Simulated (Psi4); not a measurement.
**[S2]− at UB97-2-D3(BJ)/aug-cc-pVDZ**

What is the electrostatic solvation energy at fixed shape (IEF-PCM, acetonitrile) of [S2]− at UB97-2-D3(BJ)/aug-cc-pVDZ? 

The calculation is run with Psi4 1.11.

9 further runs of the same task are left out: 8 that didn't finish, 1 set aside as unsound or not needed.

## (1) The system as given

[S2]−: 2 atoms, total charge -1, spin state doublet. Geometry: relaxed at GFN2-xTB.

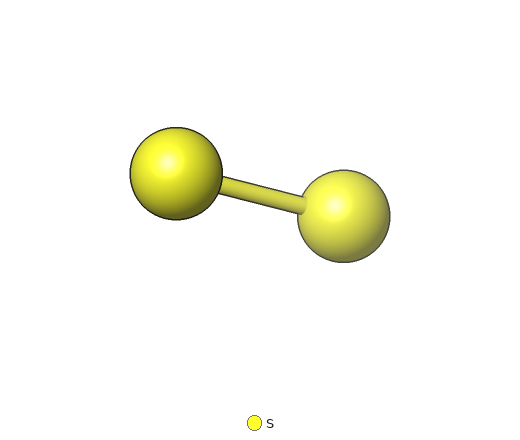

Viewed from a chosen angle; sulfur yellow.

## (2) A single-point energy at UB97-2-D3(BJ)/aug-cc-pVDZ

Contents of s2.inp:

```
memory 1600 mb

molecule {
  -1 2
  S      0.678550    -0.576410    -0.430000
  S     -0.678550     0.576410     0.430000
  symmetry c1
}

set globals {
  basis aug-cc-pVDZ
  reference uks
  scf_type pk
}

energy_value = energy('b97-2-d3bj')
```

Started as:

```sh
$ psi4 -i s2.inp -o s2.out -n 1
```

s2.out:

```text
[...]
  Running in c1 symmetry.
[...]
  Nuclear repulsion =   68.507049192630944
[...]
  Multiplicity = 2
[...]
  Nalpha       = 17
  Nbeta        = 16
[...]
    Number of basis functions: 54
[...]
   @UKS iter   1:  -796.39736865199791   -2.33233e-01   6.68104e-03 DIIS/ADIIS
[...]
   @UKS iter   7:  -796.50188826255589   -1.63848e-08   2.11694e-07 DIIS
[...]
   @S^2 Observed:                7.549761636E-01
[...]
    Orbital Energies [Eh]
    ---------------------
    Alpha Occupied:
       1A    -88.676502     2A    -88.676502     3A     -7.765365
       4A     -7.765346     5A     -5.719021     6A     -5.718556
       7A     -5.718366     8A     -5.718333     9A     -5.708871
      10A     -5.708837    11A     -0.570740    12A     -0.380797
      13A     -0.149912    14A     -0.128438    15A     -0.105090
      16A     -0.010370    17A      0.014563
    Alpha Virtual:
      18A      0.150526    19A      0.201926    20A      0.213368
      21A      0.217648    22A      0.235802    23A      0.235889
      24A      0.239521    25A      0.245763    26A      0.349193
[...]
  @UKS Final Energy:  -796.50188826255589
   => Energetics <=
    Nuclear Repulsion Energy =             68.5070491926309444
    One-Electron Energy =               -1244.3910828324123941
    Two-Electron Energy =                 420.4844883926357397
    DFT Exchange-Correlation Energy =     -41.0905437332811232
    Empirical Dispersion Energy =          -0.0117992821290635
    VV10 Nonlocal Energy =                  0.0000000000000000
    Total Energy =                       -796.5018882625558945
[...]
 Multipole Moments:
 ------------------------------------------------------------------------------------
     Multipole            Electronic (a.u.)      Nuclear  (a.u.)        Total (a.u.)
 ------------------------------------------------------------------------------------
 L = 1.  Multiply by 2.5417464519 to convert [e a0] to [Debye]
 Dipole X            :          0.0000000            0.0000000            0.0000000
 Dipole Y            :          0.0000000            0.0000000            0.0000000
 Dipole Z            :          0.0000000            0.0000000            0.0000000
 Magnitude           :                                                    0.0000000
[...]
```

It took 6 s on 1 thread of AMD EPYC 7B13 (Zen 3), shared host; peak memory 0.37 GiB.

## (3) The energy at UB97-2-D3(BJ)/aug-cc-pVDZ (IEF-PCM acetonitrile)

Contents of job.inp:

```
memory 1600 mb

molecule m {
  -1 2
  S
  S 1 R2

  R2 = 1.977451
  symmetry c1
}

set basis aug-cc-pVDZ
set reference uks
set scf_type pk
set pcm true

pcm = {
  Units = Angstrom
  Medium {
    SolverType = IEFPCM
    Solvent = Acetonitrile
  }
  Cavity {
    Type = GePol
    RadiiSet = Bondi
    Scaling = True
    Area = 0.5
    Mode = Implicit
  }
}

e, wfn = energy('b97-2-d3bj2b', return_wfn=True)
print_variables()
```

Started as:

```sh
$ psi4 -n 1 job.inp job.out
```

job.out:

```text
[...]
  Running in c1 symmetry.
[...]
  Nuclear repulsion =   68.507065880024328
[...]
  Multiplicity = 2
[...]
  Nalpha       = 17
  Nbeta        = 16
[...]
    Number of basis functions: 54
[...]
   @UKS iter   1:  -796.49927299182093   -3.35004e-01   6.56123e-03 ADIIS/DIIS
[...]
   @UKS iter   7:  -796.59423694722557   -1.20139e-08   3.05071e-07 DIIS
[...]
   @S^2 Observed:                7.546071406E-01
[...]
    Orbital Energies [Eh]
    ---------------------
    Alpha Occupied:
       1A    -88.856343     2A    -88.856342     3A     -7.945274
       4A     -7.945255     5A     -5.898928     6A     -5.898463
       7A     -5.898267     8A     -5.898234     9A     -5.888793
      10A     -5.888759    11A     -0.752764    12A     -0.562173
      13A     -0.329704    14A     -0.311066    15A     -0.290200
      16A     -0.191397    17A     -0.168700
    Alpha Virtual:
      18A      0.008018    19A      0.049743    20A      0.068398
      21A      0.068578    22A      0.081293    23A      0.091116
      24A      0.100802    25A      0.102116    26A      0.194476
[...]
  @UKS Final Energy:  -796.59423694722557
   => Energetics <=
    Nuclear Repulsion Energy =             68.5070658800243280
    One-Electron Energy =               -1244.7926469787553287
    Two-Electron Energy =                 420.9054755238158236
    DFT Exchange-Correlation Energy =     -41.1085849340902669
    Empirical Dispersion Energy =          -0.0117992833924771
    VV10 Nonlocal Energy =                  0.0000000000000000
    PCM Polarization Energy =              -0.0937471548276108
    Total Energy =                       -796.5942369472255677
[...]
 Multipole Moments:
 ------------------------------------------------------------------------------------
     Multipole            Electronic (a.u.)      Nuclear  (a.u.)        Total (a.u.)
 ------------------------------------------------------------------------------------
 L = 1.  Multiply by 2.5417464519 to convert [e a0] to [Debye]
 Dipole X            :          0.0000000            0.0000000            0.0000000
 Dipole Y            :         -0.0000000            0.0000000           -0.0000000
 Dipole Z            :         -0.0000000            0.0000000           -0.0000000
 Magnitude           :                                                    0.0000000
[...]
```

The script printed:

```text
S matrix is not positive-definite!
Consider changing the average area of the cavity finite elements.
Normally an error, this has been commuted to a warning via patch.
Please report this issue:

S matrix is not positive-definite!
Consider changing the average area of the cavity finite elements.
Normally an error, this has been commuted to a warning via patch.
Please report this issue:
```

Run time: 7.2 s. Hardware: 1 thread of AMD EPYC 7B13 (Zen 3), shared host; peak memory 0.37 GiB.

## (4) Outcome

Level: UB97-2-D3(BJ)/aug-cc-pVDZ.

| quantity | value |
| --- | --- |
| gas phase: total energy | -796.50189 Eh |
| gas phase: HOMO energy (highest over α and β) | 0.66 eV |
| gas phase: LUMO energy (lowest over α and β) | 2.28 eV |
| gas phase: dispersion energy | -30.98 kJ/mol |
| gas phase: ⟨S²⟩ | 0.755 |
| IEF-PCM, acetonitrile: total energy | -796.59424 Eh |
| IEF-PCM, acetonitrile: HOMO energy (highest over α and β) | -4.33 eV |
| IEF-PCM, acetonitrile: LUMO energy (lowest over α and β) | -2.59 eV |
| IEF-PCM, acetonitrile: dispersion energy | -30.98 kJ/mol |
| IEF-PCM, acetonitrile: solvent term in the energy | -246.1 kJ/mol |
| IEF-PCM, acetonitrile: ⟨S²⟩ | 0.755 |
| energy change from gas to solvent at fixed shape | -2.513 eV |

The solvent model (IEF-PCM, acetonitrile) lowers the energy by 2.51 eV (−242 kJ/mol) at the same shape. It holds the electrostatic part alone, without cavity or dispersion terms. The HOMO (gas phase) lies at positive energy, 0.66 eV; only total energies tell whether the electron is bound.
